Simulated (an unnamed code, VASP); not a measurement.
**AlHNF (H-AlN-F chair bilayer, AB): VASP beside the unnamed code**

Aim: how closely do two programs agree when they are given the same cell, functional and k mesh?

Calculated with the unnamed code; plane waves, with VASP 6.6.1 beside it; band structure at PBE.

## (1) Starting point

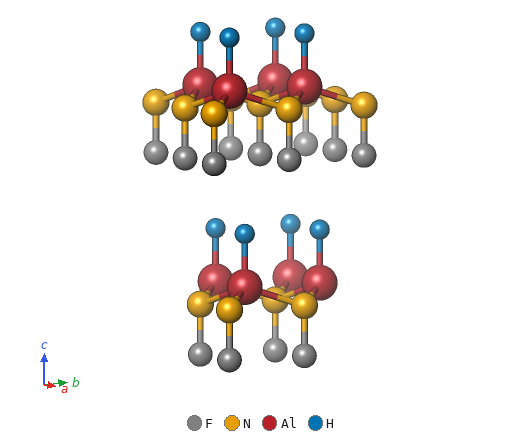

The starting structure, seen from the side, with the c axis up (fluorine grey, nitrogen orange, aluminium red, hydrogen blue). 2×2×1 cells are drawn. Some periodic images of atoms are drawn too.

The cell holds 8 atoms: 2 F, 2 N, 2 Al and 2 H. Cell: a = 3.193 Å, b = 3.193 Å, c = 27.380 Å, α = 90.0°, β = 90.0°, γ = 120.0°. Vacuum lies along c.

## (2) the unnamed code: band structure, PBE

The unnamed code runs on its default PAW (the set named soft_2) files.

The same path points are solved in both programs, so levels can be compared one by one.

Input file input.yaml:

```yaml
crystal:
  lattice:
    - [3.1934138176, 0.0, 0.0]
    - [-1.5967069088, 2.7655774909, 0.0]
    - [0.0, 0.0, 27.38]
  atoms:
    - { symbol: F, position: [0.6666666667, 0.3333333333, 0.3232560544] }
    - { symbol: F, position: [0.0, 0.0, 0.5403256715] }
    - { symbol: "N", position: [0.6666666667, 0.3333333333, 0.37777332] }
    - { symbol: "N", position: [0.0, 0.0, 0.594860679] }
    - { symbol: Al, position: [0.3333333333, 0.6666666667, 0.3990935573] }
    - { symbol: Al, position: [0.6666666667, 0.3333333333, 0.616184378] }
    - { symbol: H, position: [0.3333333333, 0.6666666667, 0.4569381835] }
    - { symbol: H, position: [0.6666666667, 0.3333333333, 0.6740371118] }
hamiltonian:
  xc: pbe
  pseudopotentials: { kind: paw }
kpoints:
  mp_grid: { grid: [12, 12, 1] }
  band_path:
    path:
      - [0.0, 0.0, 0.0]
      - [0.03846, 0.0, 0.0]
      - [0.07692, 0.0, 0.0]
      - [0.15385, 0.0, 0.0]
      - [0.19231, 0.0, 0.0]
      - [0.26923, 0.0, 0.0]
      - [0.30769, 0.0, 0.0]
      - [0.34615, 0.0, 0.0]
      - [0.42308, 0.0, 0.0]
      - [0.46154, 0.0, 0.0]
      - [0.5, 0.0, 0.0]
      - [0.48718, 0.02564, 0.0]
      - [0.47436, 0.05128, 0.0]
      - [0.44872, 0.10256, 0.0]
      - [0.4359, 0.12821, 0.0]
      - [0.41026, 0.17949, 0.0]
      - [0.39744, 0.20513, 0.0]
      - [0.37179, 0.25641, 0.0]
      - [0.35897, 0.28205, 0.0]
      - [0.34615, 0.30769, 0.0]
      - [0.33333, 0.33333, 0.0]
      - [0.30769, 0.30769, 0.0]
      - [0.25641, 0.25641, 0.0]
      - [0.23077, 0.23077, 0.0]
      - [0.20513, 0.20513, 0.0]
      - [0.15385, 0.15385, 0.0]
      - [0.12821, 0.12821, 0.0]
      - [0.07692, 0.07692, 0.0]
      - [0.05128, 0.05128, 0.0]
      - [0.0, 0.0, 0.0]
    npoints: 1
scf:
  occupations: { method: fermi_dirac, width: 0.05 }
  n_extra_bands: 10
efield:
  axis: 3
  dipole_correction: true
  ramp_width: 0.04
output:
  forces: true
  eigenvalues: true
```

Command:

```
dft run input.yaml --threads 4 --pin off --max-ram 9216MiB --backend cpu --events-out ev --progress --plain --runs-dir out
```

Numbers of over 12 decimals in the logs are rounded to 6 here.

Output:

```text
scf.n_extra_bands = 10 over 16 filled bands (N_el = 32.0): the run solves 26 bands
Engine: dft, aarch64-unknown-linux-gnu
Pseudopotentials: kind: paw
Pseudopotential: F, paw, valence charge 7, recommended cutoff 420 eV (normal), F.paw
Pseudopotential: N, paw, valence charge 5, recommended cutoff 420 eV (normal), N.paw
Pseudopotential: Al, paw, valence charge 3, recommended cutoff 420 eV (normal), Al.paw
Pseudopotential: H, paw, valence charge 1, recommended cutoff 420 eV (normal), H.paw
Functional definition: PBE
  parameter kappa = 0.804
  parameter beta = 0.066725
  exchange = pbe_x(kappa = kappa, mu = beta*pi^2/3)
  correlation = pbe_c(beta = beta)
Crystal: 8 atoms, lattice volume = 241.810 Å³
Basis set: ecut = 420 eV, 4771 PW (Γ), exchange–correlation on 48×48×384 points (8 copies of the dense FFT grid, shifted against one another)
Bands: 26, of which v1, the nominal top of the filled ones, is band 16 counted from 1 (15 counted from 0)
Symmetry: 6 space group operations
Space group: P3m1 (ITA 156), of the structure as read, at distance tolerance 6.2e-5 Å
k-points: 19 of 144 (time reversal used)
Non-local potential: F, projectors of the file, l = 0: 2, l = 1: 2, l = 2: 1
Non-local potential: N, projectors of the file, l = 0: 2, l = 1: 2, l = 2: 1
Non-local potential: Al, projectors of the file, l = 0: 2, l = 1: 2, l = 2: 1
Non-local potential: H, projectors of the file, l = 0: 2, l = 1: 1
PAW form: soft (Blöchl's): semilocal exchange-correlation on the pseudo side does not see the compensation charge
PAW one-centre angular grid: F, 110 points (default); XC on 64 Gauss nodes
PAW one-centre angular grid: N, 110 points (default); XC on 64 Gauss nodes
PAW one-centre angular grid: Al, 110 points (default); XC on 64 Gauss nodes
PAW one-centre angular grid: H, 110 points (default); XC on 64 Gauss nodes
Initial density: superposition of atomic densities (neutral atoms: chi_scale 0, normalization atom), corrected by the library's trained network
Initial wavefunctions: pseudopotential atomic-orbital guess
Functional: x = pbe(κ = 0.804, μ = 0.219515), c = pbe(β = 0.066725)
SCF iter   1: F=—  HF=-3489.229999 eV  |F-HF|=—  |Δ(HF+E_count)|=         —  Δρ=4.64e-3  dr2=4.58e-2  ethr=1.77e-3  p=-0.017 e·Å  D=-1.31e-2 V/Å  ΔV_dip=0.36 eV  dr2_dipole=4.80e-3  V_vac-E_F(+/−)=6.20/5.84 eV  ⟨swp⟩=7.8  Hψ=2982  notcnv=0  defer=11
efield: sawtooth ramp at fractional position 0.9786 (placed from the atoms, in the widest stretch of the axis that holds none; the zero of the levels goes with the place), width 0.0400; the density the first Hamiltonian is built on has a dipole p = -0.017 e·Å; the dipole correction subtracts the counter field D = -1.31e-2 V/Å, which shifts the + side's vacuum level by +0.36 eV against the − side's; the planar-averaged density in the ramp window peaks in size at 1.3e-5 e/Å³
preconditioner: auto → none  [insulator: Δε(μ)=3.049 eV  Ē_g=12.364 eV  σ=0.050 eV  W_gap=1.00  n_scr=16 (ndim 8)  ℏωp=12.6 eV  f_vac=0.568  D(μ)=0.00/eV (n_scr^D=0)  ε∞_Penn≈2.0]
SCF iter   2: F=—  HF=-3489.235929 eV  |F-HF|=—  |Δ(HF+E_count)|=   5.93e-3  Δρ=5.48e-3  dr2=7.04e-2  ethr=1.43e-4  p=0.039 e·Å  D=2.93e-2 V/Å  ΔV_dip=-0.80 eV  dr2_dipole=1.13e-2  V_vac-E_F(+/−)=5.82/6.63 eV  ⟨swp⟩=3.3  Hψ=1001  notcnv=0  defer=111
SCF iter   3: F=—  HF=-3489.223607 eV  |F-HF|=—  |Δ(HF+E_count)|=   1.23e-2  Δρ=1.69e-3  dr2=7.07e-3  ethr=1.43e-4  p=-0.004 e·Å  D=-3.29e-3 V/Å  ΔV_dip=0.09 eV  dr2_dipole=1.47e-3  V_vac-E_F(+/−)=6.18/6.09 eV  ⟨swp⟩=2.2  Hψ=691  notcnv=0  defer=111
SCF iter   4: F=—  HF=-3489.223305 eV  |F-HF|=—  |Δ(HF+E_count)|=   3.02e-4  Δρ=4.68e-4  dr2=4.33e-4  ethr=2.21e-5  p=0.010 e·Å  D=7.37e-3 V/Å  ΔV_dip=-0.20 eV  dr2_dipole=2.74e-6  V_vac-E_F(+/−)=6.04/6.24 eV  ⟨swp⟩=2.2  Hψ=726  notcnv=0  defer=113
SCF iter   5: F=—  HF=-3489.223490 eV  |F-HF|=—  |Δ(HF+E_count)|=   1.85e-4  Δρ=1.51e-4  dr2=3.59e-5  ethr=1.35e-6  p=0.010 e·Å  D=7.32e-3 V/Å  ΔV_dip=-0.20 eV  dr2_dipole=1.09e-6  V_vac-E_F(+/−)=6.07/6.27 eV  ⟨swp⟩=2.0  Hψ=605  notcnv=0  defer=113
SCF iter   6: F=—  HF=-3489.223615 eV  |F-HF|=—  |Δ(HF+E_count)|=   1.26e-4  Δρ=7.31e-5  dr2=1.01e-5  ethr=1.12e-7  p=0.010 e·Å  D=7.67e-3 V/Å  ΔV_dip=-0.21 eV  dr2_dipole=1.48e-7  V_vac-E_F(+/−)=6.06/6.27 eV  ⟨swp⟩=2.0  Hψ=596  notcnv=0  defer=113
SCF iter   7: F=—  HF=-3489.223627 eV  |F-HF|=—  |Δ(HF+E_count)|=   1.19e-5  Δρ=5.82e-5  dr2=9.47e-6  ethr=3.17e-8  p=0.010 e·Å  D=7.51e-3 V/Å  ΔV_dip=-0.21 eV  dr2_dipole=4.34e-8  V_vac-E_F(+/−)=6.07/6.28 eV  ⟨swp⟩=2.0  Hψ=602  notcnv=0  defer=113
SCF iter   8: F=—  HF=-3489.223627 eV  |F-HF|=—  |Δ(HF+E_count)|=   2.15e-8  Δρ=1.04e-5  dr2=2.77e-7  ethr=2.96e-8  p=0.010 e·Å  D=7.53e-3 V/Å  ΔV_dip=-0.21 eV  dr2_dipole=2.08e-9  V_vac-E_F(+/−)=6.07/6.28 eV  ⟨swp⟩=2.4  Hψ=614  notcnv=0  defer=113
SCF iter   9: F=-3489.223627 eV  HF=-3489.223627 eV  |F-HF|=1.75e-9  |Δ(HF+E_count)|=   9.88e-8  Δρ=2.69e-6  dr2=1.09e-8  ethr=3.13e-10  p=0.010 e·Å  D=7.54e-3 V/Å  ΔV_dip=-0.21 eV  dr2_dipole=4.45e-10  V_vac-E_F(+/−)=6.07/6.28 eV  ⟨swp⟩=15.1  Hψ=3021  notcnv=0
SCF 1 converged in 9 iterations: F = -3489.223627 eV  dr2 = 1.09e-8
  greatest PAW one-centre occupation: 0.935 electrons in one spin orbital (limit 2), on the F atom at site 1 (counted from 0), in its partial waves of l = 0
NSCF: frozen V_eff on 30 k-points
efield: sawtooth ramp at fractional position 0.9786 (kept from the solve that this one continues, or follows in the run), width 0.0400; the density the first Hamiltonian is built on has a dipole p = 0.010 e·Å; the dipole correction subtracts the counter field D = 7.54e-3 V/Å, which shifts the + side's vacuum level by -0.21 eV against the − side's; the planar-averaged density in the ramp window peaks in size at 1.4e-5 e/Å³
SCF converged after 9 iterations
Free energy (F): -3489.223627 eV
Harris-Foulkes:  -3489.223627 eV  (|F-HF|=1.75e-9)
Internal energy: -3489.223627 eV  (E = F + TS)
E sigma→0 (E₀):  -3489.223627 eV
Fermi energy:    -2.439053 eV
Dipole field:    D = 0.007569 V/Å  (p = 0.010115 e·Å, saw-weighted, corrected)
Work function:   Φ+ = 6.0712 eV   Φ− = 6.2784 eV
Levels:          The Fermi level and band energies are counted from a zero that moves with the ramp; work functions are not
--- Per-component energies (eV) ---
  E_band       = -358.420195
  E_kinetic    = 741.992158
  E_local      = -19470.162862  (includes V_loc(G=0)·N_el)
  E_nonlocal   = 261.904549
  E_hartree    = 9359.269758
  E_xc         = -374.260425
  E_vxc        = -434.227857  (∫ρ·V_xc dr)
  E_paw        = -1589.627967  (= ΣΔE_a)
  E_vpaw       = -176.645537  (= ΣTr[D̂ρ^β])
  E_aug_tail   = 0.001858  (compensation charges beyond the density's cutoff)
  E_efield     = 0.000038  (sawtooth field / dipole correction)
  E_vefield    = 0.180716  (∫n·V_field dr)
  E_ewald      = 7581.659265
  E_smearing   = -0.000000  (= −TS)
  E_closure    = 0.000000  (closes the sum)
  Σ components = -3489.223627   (vs F -3489.223627, Δ=0.00e0)
--- Forces (eV/Å), atoms counted from 1 ---
  atom   1  F     -0.00000000     0.00000000     0.18328892
  atom   2  F     -0.00000000    -0.00000000     0.20161024
  atom   3  N     -0.00000000     0.00000000    -0.20962594
  atom   4  N     -0.00000000     0.00000000    -0.19071183
  atom   5  Al    -0.00000000     0.00000000    -0.00359220
  atom   6  Al    -0.00000000     0.00000000     0.01461441
  atom   7  H     -0.00000000     0.00000000    -0.00700763
  atom   8  H     -0.00000000     0.00000000     0.01129281
  max |Σ_I F_I| component: 1.31e-4 eV/Å
--- Band table (eV; the first three rows and the last of 19) ---
  k-point 0: bands = [... 12 lower, -4.6063, -4.6063, -4.4916, -4.4916, -0.9216, -0.6201, 1.0456, 1.3333, ... 6 higher]
  k-point 1: bands = [... 12 lower, -4.7698, -4.6535, -4.6440, -4.5291, -0.7986, -0.4723, 1.2697, 1.5333, ... 6 higher]
  k-point 2: bands = [... 12 lower, -5.0693, -4.9440, -4.7418, -4.6266, -0.5465, -0.2149, 1.8220, 2.0528, ... 6 higher]
  k-point 18: bands = [... 12 lower, -6.1810, -6.0644, -4.1347, -4.0202, -0.2330, -0.0920, 1.9620, 2.0968, ... 6 higher]
```

The job ended after 5.9 s (4 threads of Arm Neoverse V1, shared host; peak memory 0.53 GiB; 23 s of CPU time).

[end of part 1 of 2]

[Lines on the potential files, build, host, timing and source positions are cut from VASP's logs without a mark.]

[Logs are printed without paths, hosts, clocks, repeated set-up lines and the standing remarks that a program may print on its own settings, such as how far it seeks lower states.]

[Hosts, paths, dates, database ids (printed as entryN), source tags and the programs' standing remarks are cut or masked in the printed files.]
